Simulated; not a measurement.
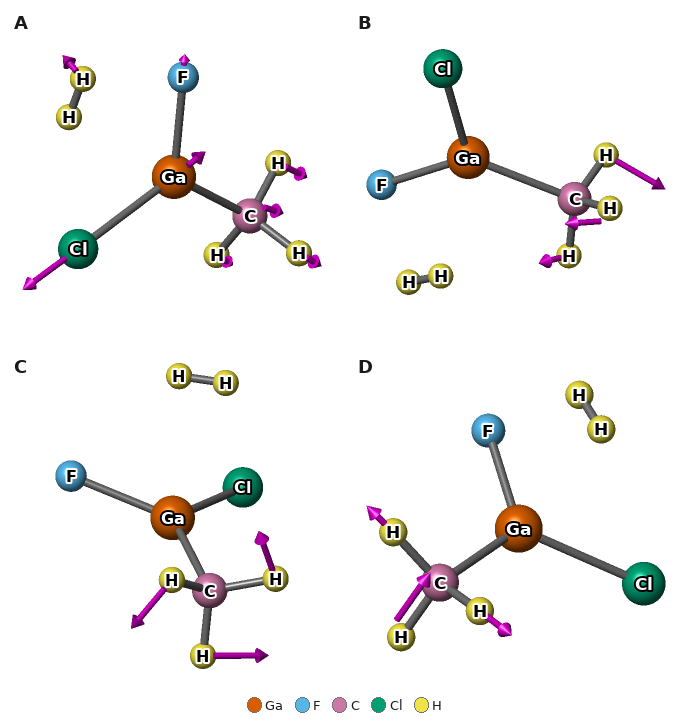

4 normal modes of one molecule or complex, as arrows. Harmonic vibrations computed with RKS PBE0-D4/def2-TZVP at a stationary point of the same level.

Question: Match the panels to the wavenumbers 50 cm⁻¹, 416 cm⁻¹, 741 cm⁻¹, 3158 cm⁻¹.

Answer: A: 416 cm⁻¹, Ga–Cl stretching
B: 741 cm⁻¹, Ga–C–H bending
C: 50 cm⁻¹
D: 3158 cm⁻¹, out-of-phase stretching of 2 C–H bonds

The PBE0-D4/def2-TZVP vibrational analysis behind this (9 atoms in its input) took 88 s of wall time on 4 threads of Arm Neoverse V2. The host was shared, and the program was a development build.
